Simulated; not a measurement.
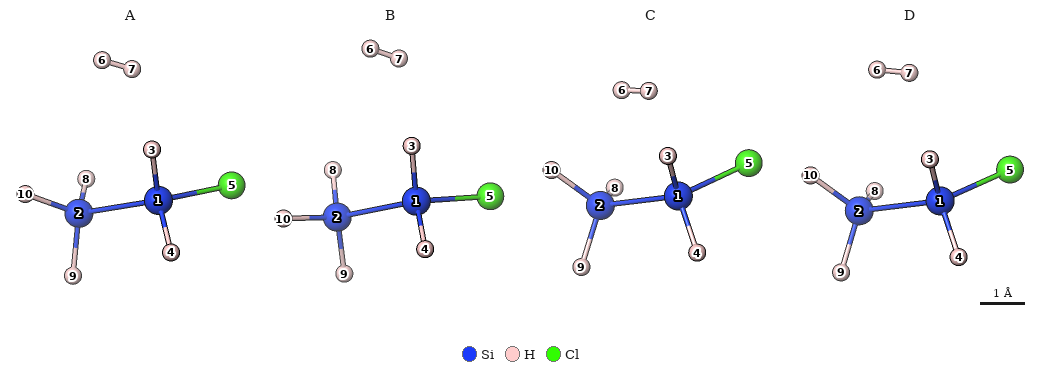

4 geometries from one relaxation of Si₂H₇Cl, in shuffled order. A ball-and-stick model, seen from a free direction.

The run was meant to prepare an end point of a later path (reaction) calculation, from a guessed geometry; whether the relaxed structure still is that end point isn't judged here.

Theory: RKS PBE0/def2-SVPD. Set-up: no spin polarisation; force threshold 0.03 eV/Å; at most 50 steps.

Order the frames from highest to lowest energy.

Answer. C, D, A, B. They are steps 0, 7, 17, 23, at +0.229 eV, +0.034 eV, +0.018 eV relative to the last. After 21 accepted moves (23 points after the start) the energy has fallen by 0.229 eV. The largest force component goes from 2.2 to 0.028 eV/Å. The line search rejected the trial steps at points 3, 9 of the run, counted from 0. The forces were under the threshold at step 8 (counted from 0), but the run went on from there. H10 moves most after the best rigid fit: 1.19 Å. Largest moves by element: H 1.19 Å, Cl 0.77 Å, Si 0.28 Å. Some distances before and after: Si1–Si2 2.260 → 2.347 Å, H6–H7 0.703 → 0.760 Å. Among the angles between lasting bonds that change: Si2–Si1–Cl5 111.3° → 108.1°. Among other motions, groups turn about Si1–Si2 by about 60°. Cost: 72 s on 4 threads of Arm Neoverse N1, on a shared host, peak memory 0.32 GiB.

Limits of the set-up: the start holds two separate molecules, 2.5 Å apart at their closest, whose relative position is a soft coordinate and is computed without a dispersion correction.
